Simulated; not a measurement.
# CdH2Se2 (built on the sites of a database entry of CdH2O2): cost and accuracy of phonon frequencies, part 4 of 4

Aim: how much do the phonons of CdH2Se2 (built on the sites of a database entry of CdH2O2) hang on the functional and the potentials, and what does each cost?

DFT PBEsol, scalar-relativistic, plane waves, PAW (the session's first sound run).

So far, highest optical mode at the zone centre (no LO-TO term) (cm⁻¹): step 5 (phonons at this level, cutoff 420 eV, task phonons by …, PBEsol, PAW) 2241; step 7 (LDA, PAW, cell volume -6.7 %) 2216; step 9 (PBE, PAW, cell volume +16.5 %) 2280; step 11 (LDA norm-conserving, cell volume -6.7 %, cutoff 1387.78 eV) 2215.

The structure was built from a prototype and need not be the compound's stable phase.

**13. Phonons at this level, cutoff 500 eV, task phonons by finite displacements**

Level of this step: DFT r2SCAN+rVV10, scalar-relativistic, plane waves, PAW.

Phonons at this level's own cell. They come from finite displacements.

input.yaml

```yaml
crystal:
  lattice:
    - [4.3316145934, 3.0428e-06, 0.0]
    - [-2.1658099318, 3.7512867559, 0.0]
    - [0.0, 0.0, 5.933022364]
  atoms:
    - { symbol: Cd, position: [0.0, 0.0, 0.0] }
    - { symbol: H, position: [0.6666666667, 0.3333333333, 0.5311456871] }
    - { symbol: H, position: [0.3333333333, 0.6666666667, 0.4688543129] }
    - { symbol: Se, position: [0.6666666667, 0.3333333333, 0.7788525648] }
    - { symbol: Se, position: [0.3333333333, 0.6666666667, 0.2211474352] }
kpoints:
  mp_grid: { grid: [6, 6, 4] }
hamiltonian:
  xc: r2scan
  dispersion: rvv10
scf:
  occupations: { method: fixed }
output:
  eigenvalues: true
phonons:
  method: fd
  supercell: [1, 1, 1]
```

Command:

```console
$ dft run input.yaml --threads 8 --pin off --max-ram 14336MiB --backend cpu --events-out ev --progress --plain --runs-dir out
```

Numbers of over 12 decimals in the logs are rounded to 6 here.

The program printed:

```text
[...]
Crystal: 5 atoms, lattice volume = 96.406 Å³
Basis set: ecut = 500 eV, 2451 PW (Γ), exchange–correlation on 180×180×250 points (125 copies of the dense FFT grid, shifted against one another)
Bands: 33, of which v1, the nominal top of the filled ones, is band 27 counted from 1 (26 counted from 0)
Symmetry: 12 space group operations
k-points: 24 of 144
[...]
rVV10 density: all electrons in the spheres
[...]
largest difference from the sums on the solved wave vectors: F 6.06e-1 eV, S 8.65e-4 and C_V 2.58e-4 eV/K
  zero-point energy: 0.431850 eV/cell   skipped modes (ω ≤ 0): 3   left out of the sums: 7.10e-5 of the cell's modes: C_V's classical limit lies that fraction below 3 k_B per atom; for a crystal, a wire or a layer, F and S can be off by more, and a phonons.interpolated_qmesh denser along its periods is the remedy for the sampling
[key lines of the parts left out:]
SCF converged after 2 iterations
Free energy (F): -19252.911554 eV
Fermi energy:    5.747554 eV
```

The job ended after 31 s (8 threads of Arm Neoverse V2, shared host; peak memory 1.1 GiB).

The highest optical mode at the zone centre (no LO-TO term) is 2354.6 cm⁻¹, +113.3 cm⁻¹ against the base run, at a volume +1.0 % from the base. Acoustic zeros apart, the lowest mode solved is real, 79.1 cm⁻¹.

**14. Side by side**

Times are for 8 threads of Arm Neoverse V2, shared host. The runs compared:

| no. | level | highest optical mode at the zone centre (no LO-TO term) (cm⁻¹) | volume per atom (Å³) | lowest optical zone-centre mode (cm⁻¹) | time | memory (GiB) |
| --- | --- | --- | --- | --- | --- | --- |
| 1 | PBEsol, PAW | 2241 | 19.10 | 45.62 | 46 s | 1.6 |
| 2 | LDA, PAW | 2216 | 17.82 | -84.93 | 42 s | 1.6 |
| 3 | PBE, PAW | 2280 | 22.26 | 66.92 | 70 s | 2.8 |
| 4 | LDA, NC | 2215 | 17.82 | -85.82 | 2.3 min | 3.3 |
| 5 | r2SCAN+rVV10, PAW | 2355 | 19.28 | 79.12 | 31 s | 1.1 |

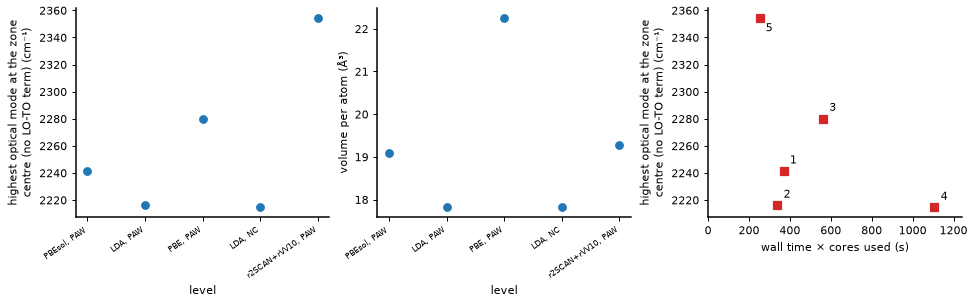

The series as plots; the last panel sets the first result against cost, with the runs numbered as in the table.

**15. Relaxation at the next level, cutoff 250 eV, level PBEsol, PAW, 250 eV**

This rung keeps the level and lowers the cutoff, to see what a cheap basis costs in accuracy. The cell is relaxed at this level first, starting from the base cell; the level goes from PBEsol, PAW to PBEsol, PAW, 250 eV, with a cutoff of 250 eV.

This step: DFT PBEsol, scalar-relativistic, plane waves, PAW.

input.yaml

```yaml
crystal:
  lattice:
    - [4.3232027255, 3.0369e-06, 0.0]
    - [-2.1616039927, 3.7440018675, 0.0]
    - [0.0, 0.0, 5.8999755183]
  atoms:
    - { symbol: Cd, position: [0.0, 0.0, 0.0] }
    - { symbol: H, position: [0.6666666667, 0.3333333333, 0.5300719403] }
    - { symbol: H, position: [0.3333333333, 0.6666666667, 0.4699280597] }
    - { symbol: Se, position: [0.6666666667, 0.3333333333, 0.7823062573] }
    - { symbol: Se, position: [0.3333333333, 0.6666666667, 0.2176937427] }
kpoints:
  mp_grid: { grid: [6, 6, 4] }
hamiltonian:
  xc: pbesol
scf:
  occupations: { method: fixed }
output:
  forces: true
  stress: true
  eigenvalues: true
basis:
  ecutwfc: 250.0
relax:
  adjacent_minimum: "off"
  f_tol: 0.001
  max_steps: 60
  cell: { stress_tol: 0.01 }
```

The program printed:

```text
Warning: basis.ecutwfc = 250 eV is below the records' recommended 420 eV, and the density's cutoff is lower with it unless basis.ecutrho_ratio is high enough to keep the records' density cutoff: compare with a run at a higher cutoff
Engine: dft, aarch64-unknown-linux-gnu
Pseudopotentials: kind: paw
Pseudopotential: Cd, paw, valence charge 20, recommended cutoff 420 eV (normal), Cd.paw
[...]
cell:  # Å, volume = 95.7839 Å³
    - [4.345109, 3.0522402149796145e-6, -1.617244965670023e-19]
    - [-2.172557, 3.762973, -4.418410101499051e-19]
    - [-2.2070861108959724e-19, -8.237003791475087e-19, 5.858152]
  atoms:
    - { symbol: Cd, position: [0, 0, 0] }
    - { symbol: H, position: [0.666667, 0.333333, 0.525424] }
    - { symbol: H, position: [0.333333, 0.666667, 0.474576] }
    - { symbol: Se, position: [0.666667, 0.333333, 0.779866] }
    - { symbol: Se, position: [0.333333, 0.666667, 0.220134] }
[key lines of the parts left out:]
Free energy (F): -19061.980522 eV
Fermi energy:    6.036648 eV
P = ⅓ Tr σ = -0.0148 GPa (-0.148 kbar)
```

It took 20 s on 8 threads; peak memory 0.39 GiB.

The run stopped without converging, so none of its numbers is a property of the system.

The program's message: “variable-cell relaxation did not converge after 61 `relax_step` rows, as none of its last 20 fresh-basis SCF(s) at a relaxed cell met both thresholds with a finite energy. The last misses `relax.cell. …”

**16. The ladder**

All rungs together, with their cost.

Cost is the CPU time of the rung's last relaxation and its phonon run, which differ in method or in what they compute, so the costs are not like for like. Ladder, by row:

| level | volume (Å³/atom) | gap on mesh (eV) | highest optical mode at Γ (cm⁻¹) | lowest solved mode, acoustic zeros apart (cm⁻¹) | highest frequency (cm⁻¹) | zero-point energy (eV/cell) | mean ε∞ | core-minutes |
| --- | --- | --- | --- | --- | --- | --- | --- | --- |
| PBEsol, PAW | 19.1 | 0.922 | 2241 | 45.6 | – | – | 6.238 | 5.9 |
| LDA, PAW | 17.82 | 0.839 | 2216 | -84.9 | – | – | 6.882 | 5.8 |
| PBE, PAW | 22.26 | 0.973 | 2280 | 66.9 | – | – | 5.23 | 10 |
| LDA, NC | 17.82 | 0.828 | 2214 | -85.8 | – | – | 6.891 | 20.5 |
| r2SCAN+rVV10, PAW | 19.28 | 1.582 | 2355 | 79.1 | – | – | – | 5.4 |

**17. Summary of results**

| Property | Result |
| --- | --- |
| highest optical mode at the zone centre (no LO-TO term), PBEsol, PAW | 2241 cm⁻¹ |
| highest optical mode at the zone centre (no LO-TO term), LDA, PAW | 2216 cm⁻¹ |
| highest optical mode at the zone centre (no LO-TO term), PBE, PAW | 2280 cm⁻¹ |
| highest optical mode at the zone centre (no LO-TO term), LDA, NC | 2215 cm⁻¹ |
| highest optical mode at the zone centre (no LO-TO term), r2SCAN+rVV10, PAW | 2355 cm⁻¹ |

**Reading.** Across the rungs the highest optical mode at the zone centre (no LO-TO term) spans 2215 cm⁻¹ (LDA, NC) to 2355 cm⁻¹ (r2SCAN+rVV10, PAW), a spread of 6.3 % of the base value, while the cell spans 17.82 (LDA, NC) to 22.26 Å³/atom (PBE, PAW). Whether the structure is stable hangs on the level: modes beyond 10i cm⁻¹ appear under LDA, PAW and LDA, NC alone. The phonon runs cost from 4 min (r2SCAN+rVV10, PAW) to 18 min (LDA, NC) of CPU time. The rungs differ in method, mesh or in what they compute (field response, Raman tensors), so these times are not like for like. The lowest optical mode at Γ spans -86 cm⁻¹ (LDA, NC) to 79 cm⁻¹ (r2SCAN+rVV10, PAW) (negative means imaginary). No phonons came of PBEsol, PAW, 250 eV: the run did not converge. With the field response the log warns that the k mesh is coarse for the force constants too, so the frequencies may not be converged. The starting cell was built on a prototype and not taken from a measurement, so the phase need not exist. These are harmonic frequencies at zero temperature: anharmonic shifts, linewidths and thermal expansion are left out.

[Logs are printed without paths, hosts, clocks, repeated set-up lines and the standing remarks that a program may print on its own settings, such as how far it seeks lower states.]

[Hosts, paths, dates, database ids (printed as entryN), source tags and the programs' standing remarks are cut or masked in the printed files.]
